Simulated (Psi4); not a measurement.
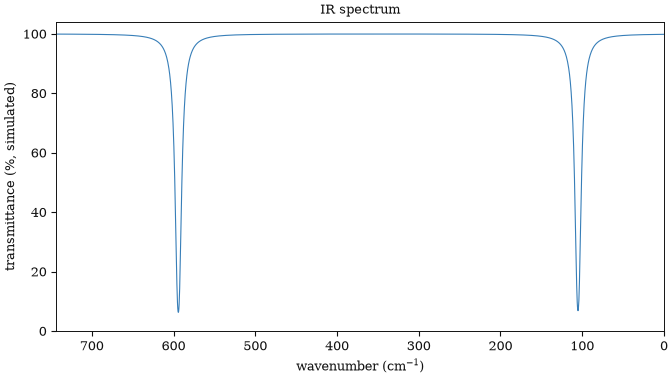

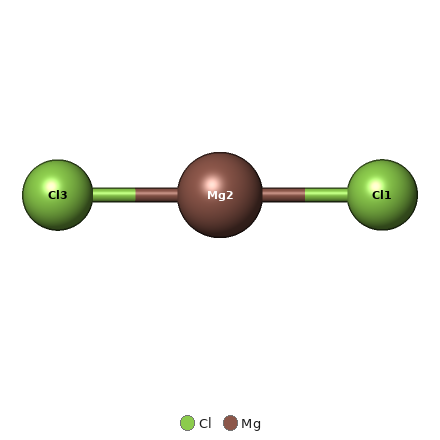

Infrared spectrum of MgCl₂, SMILES [Cl][Mg][Cl], singlet. Unscaled harmonic wavenumbers and double-harmonic intensities, M06-2X/pcseg-1 in Psi4 1.11, at a geometry relaxed at this level, isolated molecule. Modes within 2 cm⁻¹ of each other count as one line, with their intensities summed. Lorentzian lines of 5 cm⁻¹ full width. Close modes add up in the curve.

Q: List the modes.

A:
```
      cm⁻¹  km/mol
105.2 (×2)   136.8
     297.9     0.0
     594.1   141.1
```

Note: double-zeta basis.

Time and hardware: the Psi4 run behind this (3 atoms in its input) took 16 s on one thread of Intel Xeon 6975P-C (Granite Rapids). The host was shared with other jobs, which can slow a run.
